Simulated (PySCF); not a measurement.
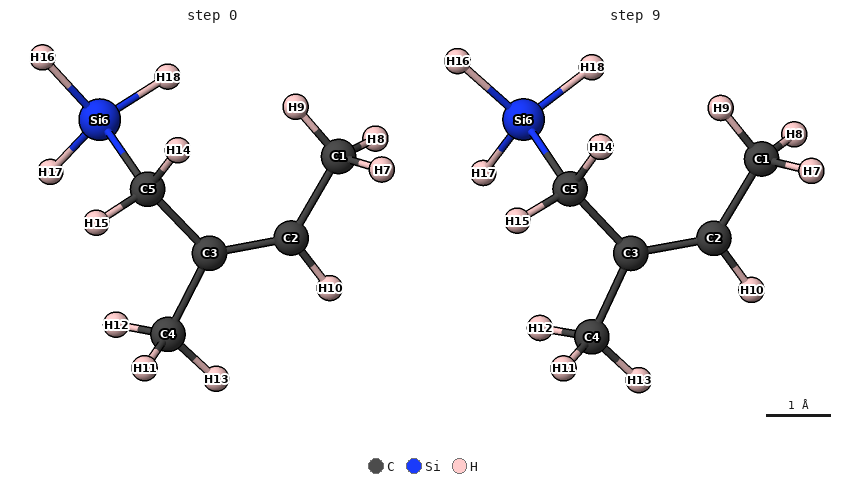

The structure of C5H12Si before (left) and after (right) a relaxation, at one scale.

Style: ball-and-stick. Shown at a tilt.

The start comes from GFN2-xTB. Its atoms were then displaced at random by about 0.01 Å.

Method: PySCF, PBE0-D3(BJ)/def2-SVP geometry optimisation, gas phase. 

What changed between the two?

Over 9 geometry steps the energy falls by 18.2 kJ/mol. The largest moves after the best rigid fit, 0.18 Å, are those of H17 and H18. By element the largest moves are H 0.18 Å, C 0.06 Å, Si 0.03 Å. Among the contacts that change: C4–H12 1.064 → 1.104 Å, Si6–H18 1.456 → 1.494 Å, C4–H13 1.131 → 1.099 Å, C1–C2 1.521 → 1.493 Å. Bond angles that change, for instance: H8–C1–H9 111.3° → 107.4°, H11–C4–H13 105.0° → 108.3°, C2–C1–H7 108.0° → 111.1°. Cost: 99 s on 1 thread of Arm Neoverse V1 (shared host).
